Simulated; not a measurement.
**Single-point calculation of MoS**

- system: MoS (P6₃/mmc, 4 atoms in the cell)
- method: DFT, PBE, dispersion d4, paw_fr, spin-orbit coupling

The structure was built on a prototype by a generator; it need not be a known phase. The run did not end well. Figures and captions count atoms from 1; the log counts them from 0 in places.

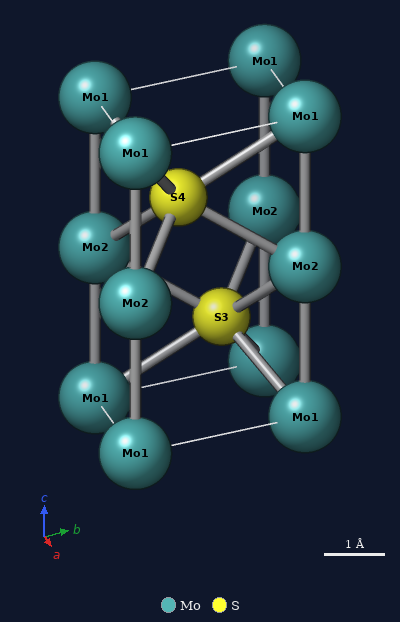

Figure 1. The structure (ball-and-stick view of the cell of the calculation, seen slightly off an axis; atoms are numbered from 1 in the order of the input). An atom can appear more than once, as a periodic image. Near neighbours in the periodic cell (some may lie outside the picture): Mo has 2 Mo at 2.61 Å and 6 S at 2.52 Å; S has 6 Mo at 2.52 Å.

Input
```yaml
crystal:
  lattice:
    - [3.741787499325, 2.886752581479e-11, 0.0]
    - [-1.870893749687, 3.240483029964, 0.0]
    - [0.0, 0.0, 5.2106342672]
  atoms:
    - { symbol: Mo, position: [0.0, 0.0, 0.0], spin: 3.0, spin_axis: [0, 0, 1] }
    - { symbol: Mo, position: [0.0, 0.0, 0.5], spin: 3.0, spin_axis: [0, 0, 1] }
    - { symbol: S, position: [0.3333333333333, 0.6666666666667, 0.25] }
    - { symbol: S, position: [0.6666666666667, 0.3333333333333, 0.75] }
basis:
  ecutwfc: "36.7 Ry"
  ecutrho_ratio: 4
kpoints:
  mp_grid: { grid: [10, 10, 6] }
hamiltonian:
  xc: pbe
  pseudopotentials: { kind: paw_fr }
  dispersion: d4
scf:
  occupations: { method: gaussian, width: 0.05 }
output:
  forces: true
  stress: true
  write_density: true
  write_potential: true
  elf: true
  volumetric_format: npy
magnetization:
  noncollinear: true
  spin_orbit: true
```

Launch command:
```bash
dft run input.yaml --threads 2 --pin off --max-ram 2662MiB --backend cpu --events-out ev --progress --plain --runs-dir out
```

Output
```
Warning: output.stress: scf.convergence.dr2_threshold = 1e-7 eV (the SCF's general default) is looser than the 4e-10 eV advised for a printed stress (1e-10 eV for each atom of the cell: 4). What an SCF threshold leaves in a stress goes as its square root, and in the free energy as the threshold itself, and one threshold admits the most on a small cell: of the crystals measured, under no hybrid functional and no lock of the moments, on runs that ended without the residual-converged pass, on stresses that held no estimate of that error, the worst erred by over 100 MPa in a component at 1e-7 eV an atom and by under 5 at 1e-10. Set scf.convergence.dr2_threshold to 4e-10 eV or tighter. The threshold is an SCF's pass mark: one that does not reach it within its budget of iterations ends unconverged, or closes short of it on a stop that the run arms, and scf.convergence.dr2_threshold's page says what that costs each kind of run
Engine: dft, aarch64-unknown-linux-gnu
Pseudopotentials: kind: paw_fr
Pseudopotential: Mo, paw_fr, valence charge 14, recommended cutoff 420 eV (normal), Mo.paw#standard-fr
Pseudopotential: S, paw_fr, valence charge 6, recommended cutoff 420 eV (normal), S.paw#standard-fr
Functional definition: PBE
  parameter kappa = 0.804
  parameter beta = 0.06672455060314922
  exchange = pbe_x(kappa = kappa, mu = beta*pi^2/3)
  correlation = pbe_c(beta = beta)
Crystal: 4 atoms, lattice volume = 63.180 Å³
Basis set: ecut = 499.3289376138798 eV, 1603 PW (Γ), exchange–correlation on 60×60×80 points (8 copies of the dense FFT grid, shifted against one another)
Bands: 48, of which v1, the nominal top of the filled ones, is band 40 counted from 1 (39 counted from 0)
Symmetry: 12 space group operations + 12 with time reversal
Magnetic group: BNS 194.270 (UNI 1500), of the structure as read, at distance tolerance 4.0e-5 Å
k-points: 56 of 600 (time reversal used)
Projection manifold: j_resolved (fully-relativistic pseudo-atomic orbitals)
Non-local potential: Mo, projectors of the file, l = 0: 3, l = 1: 4, l = 2: 4, l = 3: 2
Non-local potential: S, projectors of the file, l = 0: 2, l = 1: 4, l = 2: 4
PAW form: soft (Blöchl's): semilocal exchange-correlation on the pseudo side does not see the compensation charge
PAW one-centre angular grid: Mo, 590 points (default); XC on 64 Gauss nodes
PAW one-centre angular grid: S, 110 points (default); XC on 64 Gauss nodes
Initial density: superposition of atomic densities (chi_scale 0.1, normalization cell)
Starting moments: Σ|m| = 6 μB on 2 of 4 sites
Initial wavefunctions: pseudopotential atomic-orbital guess
Functional: x = pbe(κ = 0.804, μ = 0.2195149727645171), c = pbe(β = 0.06672455060314922)
SCF iter   1: F=—  HF=-11720.469090 eV  |F-HF|=—  |Δ(HF+E_count)|=         —  Δρ=1.70e-1  dr2=3.90e0  dr2_m=4.17e0  ethr=3.10e-3  |M|=2.33e0 ∫|m|=2.50e0 μB  |m|>n=0.0e0 m-floor=0.0e0 τ_xc=3.2e-15 mc-row=0.0e0  β_m=0.30  ⟨swp⟩=6.4  Hψ=12440  notcnv=0
preconditioner: auto → Kerker (q_TF=auto, 2.528 Å⁻¹)  [metal: Δε(μ)=0.012 eV  Ē_g=7.615 eV  σ=0.050 eV  W_gap=0.13  n_scr=22 (ndim 8)  ℏωp=22.9 eV  f_vac=0.000  D(μ)=3.15/eV (n_scr^D=22)]
spin=Noncollinear: Kerker preconditioning applied to the charge; magnetization (m_x, m_y, m_z) channels mix plain (no charge-response kernel on spin).
SCF iter   2: F=—  HF=-11720.446837 eV  |F-HF|=—  |Δ(HF+E_count)|=   2.23e-2  Δρ=1.25e-1  dr2=1.42e0  dr2_m=2.28e0  ethr=3.10e-3  |M|=2.09e0 ∫|m|=2.25e0 μB  |m|>n=0.0e0 m-floor=0.0e0 τ_xc=1.4e-3 mc-row=0.0e0  β_m=0.30  ⟨swp⟩=2.8  Hψ=4438  notcnv=0  defer=108
SCF iter   3: F=—  HF=-11720.479414 eV  |F-HF|=—  |Δ(HF+E_count)|=   3.26e-2  Δρ=9.17e-2  dr2=9.23e-2  dr2_m=1.22e0  ethr=3.10e-3  |M|=1.91e0 ∫|m|=2.06e0 μB  |m|>n=0.0e0 m-floor=0.0e0 τ_xc=2.1e-3 mc-row=0.0e0  β_m=0.30  ⟨swp⟩=3.3  Hψ=4545  notcnv=0  defer=108
SCF iter   4: F=—  HF=-11720.693459 eV  |F-HF|=—  |Δ(HF+E_count)|=   2.14e-1  Δρ=7.26e-2  dr2=2.06e-2  dr2_m=7.64e-1  ethr=2.31e-4  |M|=1.65e0 ∫|m|=1.77e0 μB  |m|>n=0.0e0 m-floor=0.0e0 τ_xc=2.6e-3 mc-row=0.0e0  β_m=0.30  ⟨swp⟩=2.8  Hψ=4938  notcnv=0  defer=120
SCF iter   5: F=—  HF=-11720.831042 eV  |F-HF|=—  |Δ(HF+E_count)|=   1.38e-1  Δρ=5.87e-2  dr2=1.87e-3  dr2_m=4.99e-1  ethr=5.16e-5  |M|=1.38e0 ∫|m|=1.50e0 μB  |m|>n=0.0e0 m-floor=0.0e0 τ_xc=3.0e-3 mc-row=0.0e0  β_m=0.30  ⟨swp⟩=2.3  Hψ=4515  notcnv=0  defer=120
SCF iter   6: F=—  HF=-11720.930347 eV  |F-HF|=—  |Δ(HF+E_count)|=   9.93e-2  Δρ=4.75e-2  dr2=6.41e-4  dr2_m=3.27e-1  ethr=4.67e-6  |M|=1.17e0 ∫|m|=1.29e0 μB  |m|>n=0.0e0 m-floor=0.0e0 τ_xc=3.2e-3 mc-row=0.0e0  β_m=0.30  ⟨swp⟩=2.2  Hψ=4714  notcnv=0  defer=122
SCF iter   7: F=—  HF=-11720.998673 eV  |F-HF|=—  |Δ(HF+E_count)|=   6.83e-2  Δρ=3.76e-2  dr2=1.22e-4  dr2_m=2.05e-1  ethr=1.60e-6  |M|=1.04e0 ∫|m|=1.14e0 μB  |m|>n=0.0e0 m-floor=0.0e0 τ_xc=3.1e-3 mc-row=0.0e0  β_m=0.30  ⟨swp⟩=3.1  Hψ=5593  notcnv=0  defer=102
SCF iter   8: F=—  HF=-11721.042775 eV  |F-HF|=—  |Δ(HF+E_count)|=   4.41e-2  Δρ=2.95e-2  dr2=2.79e-4  dr2_m=1.26e-1  ethr=3.06e-7  |M|=9.54e-1 ∫|m|=1.04e0 μB  |m|>n=0.0e0 m-floor=0.0e0 τ_xc=2.8e-3 mc-row=0.0e0  β_m=0.30  ⟨swp⟩=3.0  Hψ=5958  notcnv=0  defer=102
Mixer restart at iter 8: flushing history
spin-set hold released at iteration 8 (site moments contracting): the magnetisation degrees of freedom join the quasi-Newton model from the next iteration; the mixer history was flushed
SCF iter   9: F=—  HF=-11721.071342 eV  |F-HF|=—  |Δ(HF+E_count)|=   2.86e-2  Δρ=2.41e-2  dr2=3.46e-4  dr2_m=8.40e-2  ethr=3.06e-7  |M|=8.49e-1 ∫|m|=9.27e-1 μB  |m|>n=0.0e0 m-floor=0.0e0 τ_xc=2.5e-3 mc-row=0.0e0  β_m=0.50  ⟨swp⟩=3.1  Hψ=5959  notcnv=0  defer=103
SCF iter  10: F=—  HF=-11721.144755 eV  |F-HF|=—  |Δ(HF+E_count)|=   7.34e-2  Δρ=1.04e-2  dr2=3.29e-4  dr2_m=1.56e-2  ethr=3.06e-7  |M|=3.56e-1 ∫|m|=4.22e-1 μB  |m|>n=0.0e0 m-floor=0.0e0 τ_xc=9.8e-4 mc-row=0.0e0  β_m=0.82  ⟨swp⟩=4.7  Hψ=8513  notcnv=0  defer=102
SCF iter  11: F=—  HF=-11721.166575 eV  |F-HF|=—  |Δ(HF+E_count)|=   2.18e-2  Δρ=4.40e-3  dr2=6.88e-4  dr2_m=2.81e-3  ethr=3.06e-7  |M|=1.84e-2 ∫|m|=3.32e-2 μB  |m|>n=0.0e0 m-floor=0.0e0 τ_xc=1.3e-4 mc-row=0.0e0  β_m=0.82  ⟨swp⟩=4.1  Hψ=8500  notcnv=0  defer=115
SCF iter  12: F=—  HF=-11721.168189 eV  |F-HF|=—  |Δ(HF+E_count)|=   1.61e-3  Δρ=1.05e-3  dr2=2.40e-5  dr2_m=1.63e-4  ethr=3.06e-7  |M|=3.89e-2 ∫|m|=5.03e-2 μB  |m|>n=0.0e0 m-floor=0.0e0 τ_xc=7.0e-5 mc-row=0.0e0  β_m=0.91  ⟨swp⟩=3.0  Hψ=5334  notcnv=0  defer=117
SCF iter  13: F=—  HF=-11721.168470 eV  |F-HF|=—  |Δ(HF+E_count)|=   2.81e-4  Δρ=3.24e-4  dr2=1.11e-5  dr2_m=1.60e-5  ethr=6.01e-8  |M|=1.70e-2 ∫|m|=2.07e-2 μB  |m|>n=0.0e0 m-floor=0.0e0 τ_xc=1.6e-5 mc-row=0.0e0  β_m=0.91  ⟨swp⟩=3.1  Hψ=5691  notcnv=0  defer=117
SCF iter  14: F=—  HF=-11721.168496 eV  |F-HF|=—  |Δ(HF+E_count)|=   2.60e-5  Δρ=1.10e-4  dr2=5.46e-7  dr2_m=2.11e-6  ethr=2.78e-8  |M|=5.72e-3 ∫|m|=7.29e-3 μB  |m|>n=0.0e0 m-floor=0.0e0 τ_xc=3.3e-6 mc-row=0.0e0  β_m=0.96  ⟨swp⟩=2.4  Hψ=4895  notcnv=0  defer=117
```

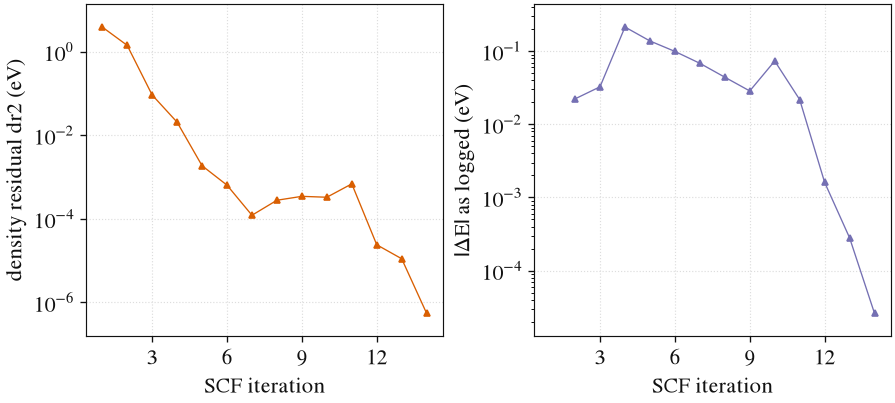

Figure 2. Convergence of the self-consistent field: density residual dr2 and size of the energy change against the SCF iteration. The run ended after 14 iterations.

What the run reported

| quantity | value |
| --- | --- |
| outcome | stopped at the time limit |
| space group (tolerance 0.01 Å) | P6₃/mmc (194) |
| hardware | 2 threads of Arm Neoverse V1, 24 GiB of memory available, shared host |
| wall time | 70 s (CPU time 2.3 min) |
| peak memory | 0.7 GiB |

What went wrong

Settings chosen away from the usual ones: hamiltonian.pseudopotentials = {"kind": "paw_fr"}, magnetization = {"noncollinear": true, "spin_orbit": true}, basis.ecutwfc = "36.7 Ry", hamiltonian.dispersion = "d4". The run was cut off by its time limit, so the output is incomplete. Warnings of the run: the SCF threshold is looser than advised for the printed stress.
